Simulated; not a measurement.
# Mg on Hf(0001): the work function

The potential energy of an electron, averaged over planes parallel to the surface, for a clean slab of Hf(0001) and one with Mg on its upper face (PBE). Zero is each slab's Fermi level.

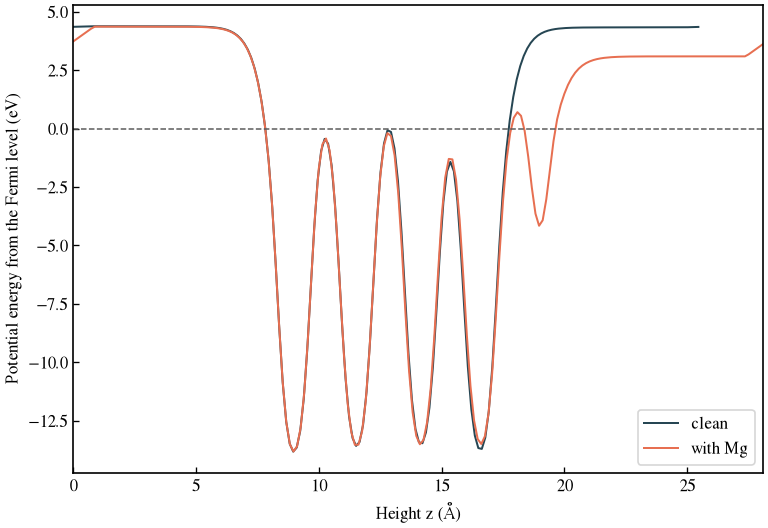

There is one Mg atom to 17.7 Å² of surface. Mg lowers the work function of the covered face from 4.33 to 3.09 eV; the bare lower face of the same slab stays at 4.36 eV. A drop means that the layer carries a dipole with its positive end outwards, of 0.12 e Å for each adsorbate. The slopes at the cell's edges are the counter-step of the dipole correction.

Unless a measurement is named, the values are calculated.

Measured cost of the runs behind these results (PBE, cutoff 420 eV), all on 4 threads of Arm Neoverse V1, shared host:

| run | formula | atoms | k-mesh | wall time |
| --- | --- | --- | --- | --- |
| relaxation of atoms | Hf | 4 | 12×12×1 | 33 s |
| relaxation of atoms and DOS | Hf8Mg | 18 | 6×6×1 | 29 min |
